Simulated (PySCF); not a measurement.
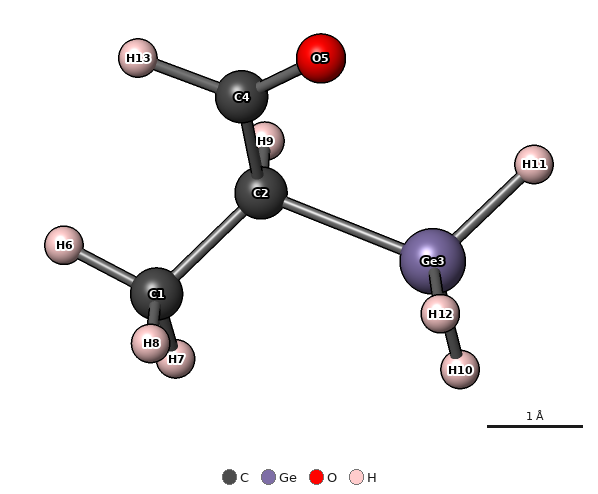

Fig. 1: The starting structure (ball-and-stick view, seen at a tilt; atoms are numbered from 1 in the order of the input). Sticks mark near contacts.

Geometry relaxation, with input and output: C3H8GeO

The run: geometry relaxation of C3H8GeO. Method and program: PBE0-D3(BJ)/def2-SVP geometry optimisation, gas phase (PySCF 2.14.0).

It belongs to a series of runs on one base structure; here: constitutional isomer.

**The program's output**
```
step   0  E = -2270.44724981  max force = 0.065353
step   1  E = -2270.45510195  max force = 0.015620
step   2  E = -2270.45499678  max force = 0.013261
step   3  E = -2270.45588847  max force = 0.006722
step   4  E = -2270.45593971  max force = 0.005092
step   5  E = -2270.45605933  max force = 0.001757
step   6  E = -2270.45609954  max force = 0.000708
step   7  E = -2270.45611638  max force = 0.000944
step   8  E = -2270.45613833  max force = 0.000705
step   9  E = -2270.45614640  max force = 0.001034
step  10  E = -2270.45615145  max force = 0.001033
step  11  E = -2270.45615593  max force = 0.000644
step  12  E = -2270.45615661  max force = 0.000312
optimisation converged
```

**Trajectory as extended XYZ (Å, eV, eV/Å), 8 of the 13 frames kept, from step=0 to step=12**
```
13
Properties=species:S:1:pos:R:3:forces:R:3 step=0 energy=-61782.01655
C    -0.9918   -1.2015   -0.0577   -0.9850   1.6881  -0.5257
C    -0.2851    0.1113   -0.4083    0.8148  -0.7500   0.8150
Ge    1.6524    0.1336    0.0124   -0.3756  -0.2579  -0.0105
C    -0.8095    1.2950    0.3020   -3.3606  -1.4699  -0.7760
O    -0.1513    2.1382    0.7823    1.6015   2.2512   1.2561
H    -2.0768   -1.0964   -0.3036    0.4099  -0.2790   0.1634
H    -0.5792   -2.0091   -0.6229    0.3473  -0.8972  -0.5000
H    -0.8963   -1.3910    0.9946    0.0325  -0.3977   0.9120
H    -0.4093    0.3180   -1.4580   -0.0444   0.1614  -1.0286
H     2.2946   -1.0997   -0.5521    0.2729  -0.7253  -0.3769
H     2.3443    1.3163   -0.5629    0.3797   0.7778  -0.4385
H     1.8888    0.1087    1.5010   -0.0707  -0.0230   0.5772
H    -1.9750    1.3598    0.3628    0.9777  -0.0785  -0.0675
13
Properties=species:S:1:pos:R:3:forces:R:3 step=2 energy=-61782.22736
C    -0.9685   -1.1671   -0.0637    0.0309   0.0061   0.0293
C    -0.2732    0.1607   -0.3563    0.3445   0.1176   0.1891
Ge    1.6863    0.1291   -0.0703    0.0378  -0.0603  -0.0134
C    -0.8684    1.2939    0.4338   -0.6819   0.5087  -0.0983
O    -0.3319    2.2918    0.8486    0.3674  -0.5593  -0.2181
H    -2.0487   -1.1183   -0.2804    0.0034   0.0238   0.0079
H    -0.5474   -1.9830   -0.6696   -0.0033   0.0386  -0.0106
H    -0.8560   -1.4534    0.9946    0.0010  -0.0030  -0.0191
H    -0.4188    0.4209   -1.4237   -0.0185   0.0585   0.0659
H     2.2327   -1.1479   -0.7420    0.0040   0.0025  -0.0030
H     2.3681    1.3550   -0.6912   -0.0097   0.0150  -0.0003
H     1.9662    0.0582    1.4399    0.0114   0.0074   0.0005
H    -1.9745    1.1906    0.5931   -0.0869  -0.1557   0.0702
13
Properties=species:S:1:pos:R:3:forces:R:3 step=3 energy=-61782.25162
C    -0.9676   -1.1708   -0.0651    0.0008   0.0032  -0.0266
C    -0.2780    0.1605   -0.3539    0.0402  -0.1322   0.2035
Ge    1.6816    0.1349   -0.0644   -0.0192  -0.0003  -0.0010
C    -0.8813    1.2898    0.4335   -0.1303   0.2407  -0.3457
O    -0.2826    2.2609    0.8164    0.0624  -0.0656   0.1085
H    -2.0478   -1.1248   -0.2847    0.0135   0.0052   0.0104
H    -0.5419   -1.9822   -0.6716   -0.0024  -0.0112  -0.0298
H    -0.8571   -1.4599    0.9920    0.0064  -0.0015   0.0062
H    -0.4224    0.4225   -1.4196   -0.0232   0.0413   0.0074
H     2.2316   -1.1380   -0.7380    0.0047  -0.0229  -0.0161
H     2.3578    1.3634   -0.6828    0.0118   0.0231  -0.0133
H     1.9629    0.0625    1.4446    0.0094   0.0027   0.0169
H    -1.9893    1.2118    0.6064    0.0257  -0.0825   0.0796
13
Properties=species:S:1:pos:R:3:forces:R:3 step=5 energy=-61782.25627
C    -0.9681   -1.1700   -0.0661   -0.0008   0.0021  -0.0052
C    -0.2772    0.1602   -0.3528    0.0134   0.0049   0.0169
Ge    1.6821    0.1364   -0.0631   -0.0057   0.0065   0.0019
C    -0.8864    1.2980    0.4185    0.0016  -0.0423   0.0903
O    -0.2821    2.2525    0.8331   -0.0021   0.0077  -0.0316
H    -2.0478   -1.1217   -0.2853   -0.0014   0.0025   0.0071
H    -0.5435   -1.9801   -0.6762   -0.0060   0.0044  -0.0110
H    -0.8578   -1.4608    0.9907    0.0069  -0.0057  -0.0030
H    -0.4199    0.4205   -1.4198    0.0032  -0.0039  -0.0103
H     2.2294   -1.1417   -0.7330   -0.0023   0.0019  -0.0033
H     2.3582    1.3627   -0.6905   -0.0014  -0.0003  -0.0021
H     1.9682    0.0723    1.4463    0.0045   0.0010  -0.0029
H    -1.9895    1.2021    0.6111   -0.0100   0.0213  -0.0467
13
Properties=species:S:1:pos:R:3:forces:R:3 step=7 energy=-61782.25782
C    -0.9657   -1.1746   -0.0672   -0.0003   0.0017   0.0001
C    -0.2752    0.1581   -0.3418    0.0028  -0.0009   0.0212
Ge    1.6842    0.1392   -0.0585   -0.0036   0.0008   0.0006
C    -0.8913    1.2949    0.4253   -0.0189   0.0070  -0.0485
O    -0.2904    2.2496    0.8440    0.0107  -0.0035   0.0265
H    -2.0475   -1.1202   -0.2752   -0.0002   0.0020   0.0073
H    -0.5495   -1.9756   -0.6945   -0.0032  -0.0006  -0.0079
H    -0.8460   -1.4820    0.9838    0.0070  -0.0042  -0.0012
H    -0.4171    0.4232   -1.4082   -0.0004  -0.0022  -0.0037
H     2.2293   -1.1352   -0.7367    0.0029  -0.0016  -0.0007
H     2.3520    1.3680   -0.6895    0.0006   0.0045  -0.0013
H     1.9839    0.0732    1.4478    0.0006   0.0001   0.0022
H    -2.0009    1.2118    0.5833    0.0021  -0.0031   0.0055
13
Properties=species:S:1:pos:R:3:forces:R:3 step=9 energy=-61782.25864
C    -0.9581   -1.1826   -0.0751    0.0039  -0.0089   0.0152
C    -0.2729    0.1558   -0.3328    0.0025   0.0291  -0.0532
Ge    1.6859    0.1517   -0.0513    0.0042  -0.0014   0.0112
C    -0.9041    1.2858    0.4308   -0.0002   0.0174  -0.0034
O    -0.3085    2.2207    0.8989   -0.0034  -0.0178   0.0088
H    -2.0457   -1.1192   -0.2474    0.0000   0.0001   0.0013
H    -0.5642   -1.9653   -0.7391   -0.0001   0.0010   0.0007
H    -0.8071   -1.5212    0.9622    0.0013  -0.0013  -0.0022
H    -0.4138    0.4274   -1.3986   -0.0062  -0.0138   0.0081
H     2.2403   -1.1155   -0.7361    0.0015   0.0023   0.0010
H     2.3379    1.3882   -0.6853   -0.0013   0.0020   0.0037
H     1.9974    0.0862    1.4525   -0.0031  -0.0032   0.0004
H    -2.0212    1.2186    0.5341    0.0007  -0.0055   0.0085
13
Properties=species:S:1:pos:R:3:forces:R:3 step=10 energy=-61782.25878
C    -0.9520   -1.1862   -0.0802    0.0046  -0.0080   0.0155
C    -0.2730    0.1562   -0.3355    0.0059   0.0249  -0.0531
Ge    1.6851    0.1602   -0.0486    0.0036  -0.0006   0.0088
C    -0.9108    1.2797    0.4322    0.0067   0.0065   0.0261
O    -0.3182    2.2044    0.9239   -0.0082  -0.0104  -0.0071
H    -2.0420   -1.1232   -0.2372    0.0000  -0.0015  -0.0021
H    -0.5654   -1.9622   -0.7561    0.0014   0.0015   0.0015
H    -0.7866   -1.5332    0.9521   -0.0008   0.0001  -0.0015
H    -0.4156    0.4288   -1.4007   -0.0070  -0.0122   0.0071
H     2.2482   -1.1022   -0.7355    0.0003   0.0043  -0.0001
H     2.3321    1.4022   -0.6774   -0.0011   0.0006   0.0053
H     1.9932    0.0913    1.4557   -0.0036  -0.0039  -0.0005
H    -2.0293    1.2149    0.5201   -0.0017  -0.0014   0.0001
13
Properties=species:S:1:pos:R:3:forces:R:3 step=12 energy=-61782.25892
C    -0.9361   -1.1930   -0.0874    0.0008   0.0019   0.0000
C    -0.2746    0.1584   -0.3472    0.0050  -0.0066   0.0147
Ge    1.6813    0.1783   -0.0445   -0.0015   0.0029  -0.0068
C    -0.9246    1.2680    0.4316    0.0018  -0.0093   0.0160
O    -0.3406    2.1869    0.9434   -0.0039   0.0069  -0.0098
H    -2.0284   -1.1422   -0.2326    0.0012  -0.0027  -0.0045
H    -0.5478   -1.9635   -0.7686    0.0031  -0.0004   0.0001
H    -0.7561   -1.5397    0.9426   -0.0012   0.0008   0.0003
H    -0.4236    0.4284   -1.4113   -0.0019   0.0004  -0.0038
H     2.2640   -1.0706   -0.7395    0.0000   0.0042  -0.0032
H     2.3243    1.4341   -0.6493    0.0003   0.0013   0.0044
H     1.9709    0.0911    1.4624   -0.0012  -0.0019   0.0005
H    -2.0430    1.1944    0.5131   -0.0024   0.0024  -0.0078
```

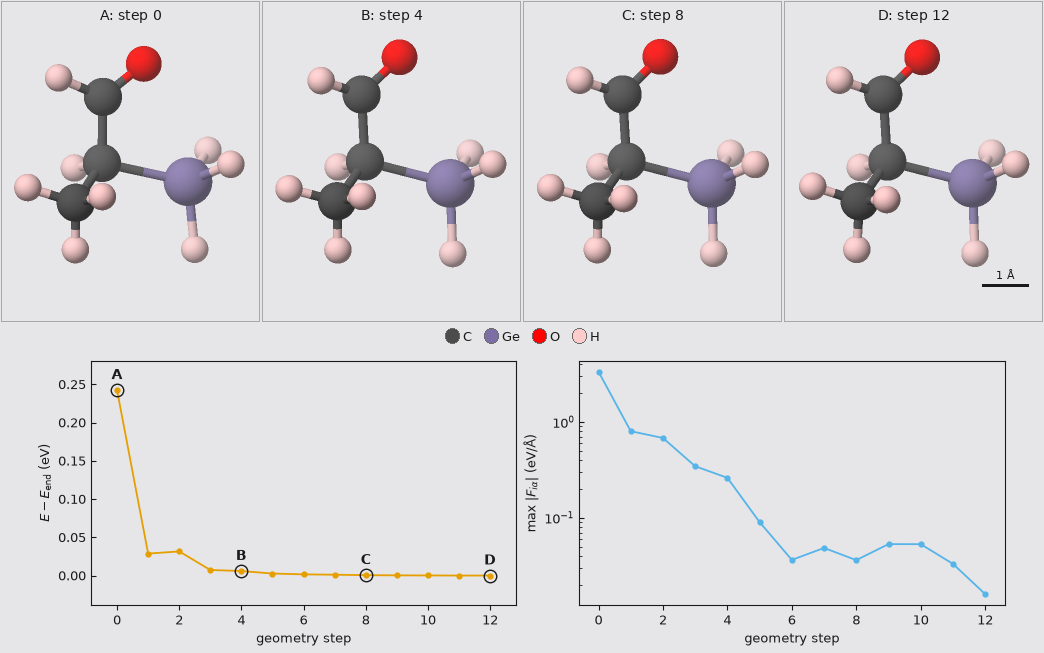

Fig. 2: Frames of the relaxation (ball-and-stick view, seen at a tilt) above the curves, on which the letters mark them (steps are counted from 0).

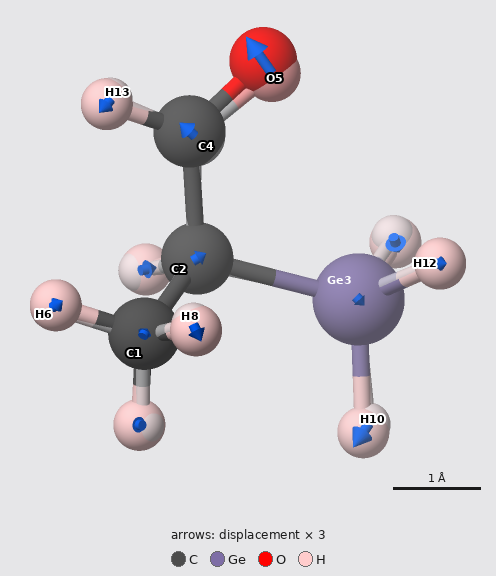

Fig. 3: Start (faint) and end (solid) with the displacements as blue arrows, magnified 3 times (ball-and-stick view, seen at a tilt). The two geometries are laid on each other by the best rigid fit. After 12 geometry steps the energy has fallen by 0.242 eV. Largest force component: 3.4 eV/Å at the start, 0.016 eV/Å at the end. The atom that moves furthest after the best rigid fit is O5 (0.17 Å). Largest moves by element: O 0.17 Å, H 0.12 Å, C 0.08 Å, Ge 0.05 Å. Distances before and after: Ge3–H11 1.486 → 1.535 Å, C4–H13 1.169 → 1.124 Å, Ge3–H10 1.501 → 1.543 Å, C2–H9 1.077 → 1.108 Å. Among the angles that change: Ge3–C2–C4 103.6° → 109.9°, H7–C1–H8 110.5° → 107.5°, C2–C1–H6 108.5° → 111.5°. (Atoms are counted from 1 in the order of the input.)

This output came from the following input.

**Input file**
```
{"job": {"xc": "PBE0", "basis": "def2-SVP", "d3": "d3bj", "grid": 1, "shake": 0.01, "kind": "geom"}, "charge": 0, "multiplicity": 1}
C     -0.991830    -1.201540    -0.057690
C     -0.285130     0.111260    -0.408250
Ge     1.652440     0.133650     0.012390
C     -0.809520     1.295020     0.301960
O     -0.151300     2.138160     0.782290
H     -2.076780    -1.096420    -0.303620
H     -0.579150    -2.009090    -0.622880
H     -0.896260    -1.391040     0.994580
H     -0.409260     0.318030    -1.457960
H      2.294590    -1.099710    -0.552060
H      2.344280     1.316300    -0.562910
H      1.888780     0.108710     1.501040
H     -1.975050     1.359780     0.362770
```

The first line tells a small driver script what to run in PySCF; the rest is the geometry in Å.

Command:
```bash
OMP_NUM_THREADS=1 python <driver script> task.json out
```

**Key numbers**

- outcome: converged
- total energy: −2270.456157 hartree
- dipole moment: 2.70 D
- point group: C1
- hardware: 1 CPU thread, shared host
- wall time: 2.3 min
- peak memory: 0.54 GiB

Hardware: one thread of Arm Neoverse N1. The machine was shared with other jobs.
